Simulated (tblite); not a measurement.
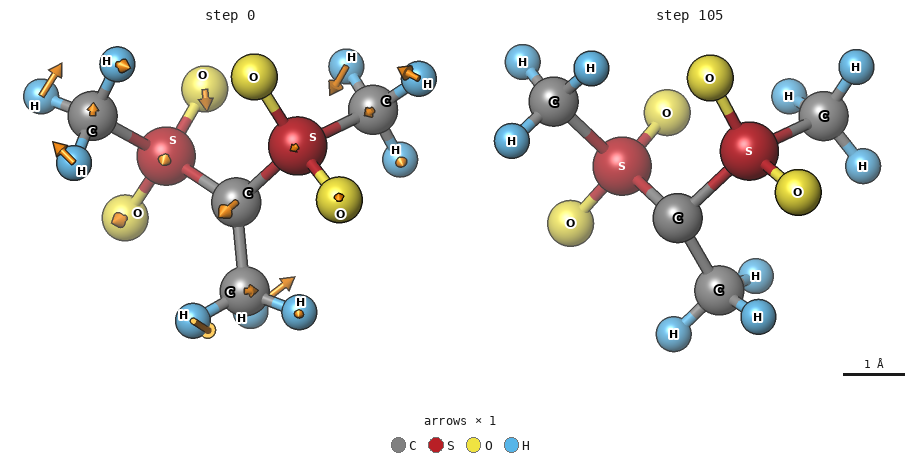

The structure of C4H9O4S2 (charge −1) before (left) and after (right) a relaxation, at one scale. The orange arrows give the displacements, at their true length.

The picture is a ball-and-stick view, seen face on.

The calculation used GFN2-xTB geometry optimisation, gas phase in tblite 0.8.0. 

### Summarise the run.

Over 105 geometry steps the energy falls by 13.5 kcal/mol. The largest moves after the best rigid fit, 0.95 Å, are those of H atoms. Largest moves by element: H 0.95 Å, C 0.58 Å, O 0.39 Å, S 0.28 Å. Some distances before and after: C–S 1.771 → 1.849 Å, C–S 1.780 → 1.826 Å, C–S 1.699 → 1.734 Å, C–S 1.721 → 1.752 Å. Among the angles between lasting bonds that change: S–C–S 120.1° → 106.7°, C–C–S 121.6° → 109.6°, C–S–C 104.2° → 114.8°. Among other motions, groups turn about C–S by about 20°. Cost: 0.79 s on 1 thread of Arm Neoverse V2 (shared host).
